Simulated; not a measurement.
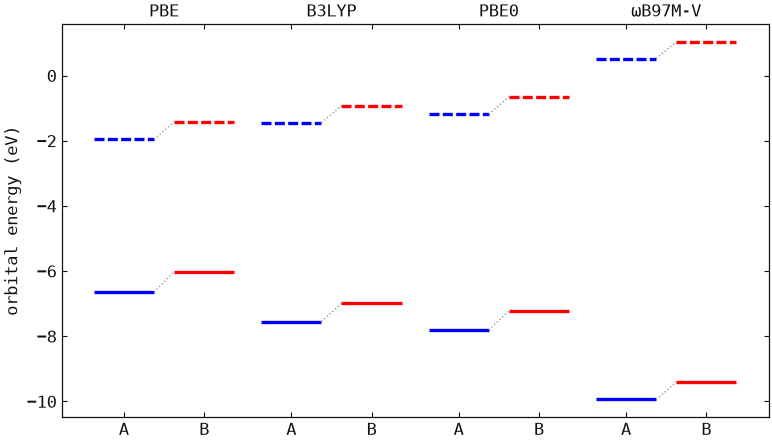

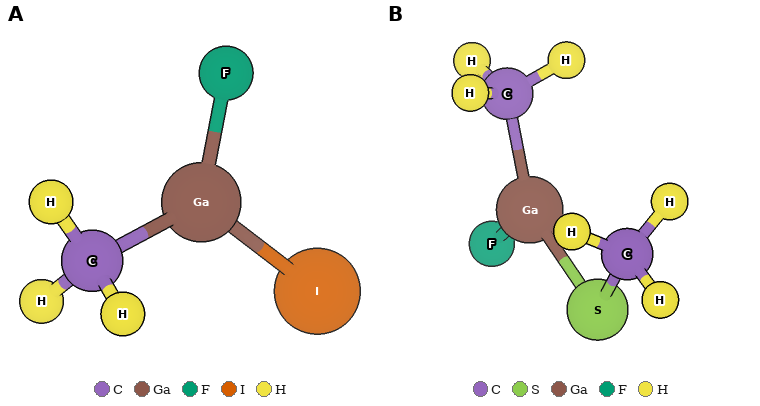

One change: A, CH₃FGaI (SMILES [CH3][Ga]([F])[I]), becomes B, C₂H₆FGaS (SMILES C[S][Ga]([CH3])[F]). I on Ga is replaced by CH₃S (bound through S). HOMO (solid) and LUMO (dashed) computed in def2-TZVPP at PBE0-D4/def2-TZVP geometries, both minima by their frequencies, gas phase. Empty levels above zero depend strongly on the basis.

**What does the change do to HOMO and LUMO?**

PBE: the HOMO rises by 0.62 eV, the LUMO rises by 0.53 eV, and the separation goes from 4.69 to 4.60 eV. B3LYP: the HOMO rises by 0.56 eV, the LUMO rises by 0.53 eV, and the separation goes from 6.10 to 6.07 eV. PBE0: the HOMO rises by 0.58 eV, the LUMO rises by 0.54 eV, and the separation goes from 6.62 to 6.57 eV. ωB97M-V: the HOMO rises by 0.53 eV, the LUMO rises by 0.50 eV, and the separation goes from 10.46 to 10.44 eV.

**Do the functionals agree on the effect?**

They agree on the direction for both levels; the HOMO shift lies between 0.53 and 0.62 eV and the LUMO shift between 0.50 and 0.54 eV, while the separations themselves differ by up to 5.8 eV between functionals.

Known limits of this run: core potentials past krypton; spin-orbit coupling is left out, and with I it can shift these values; one conformer of each flexible molecule.
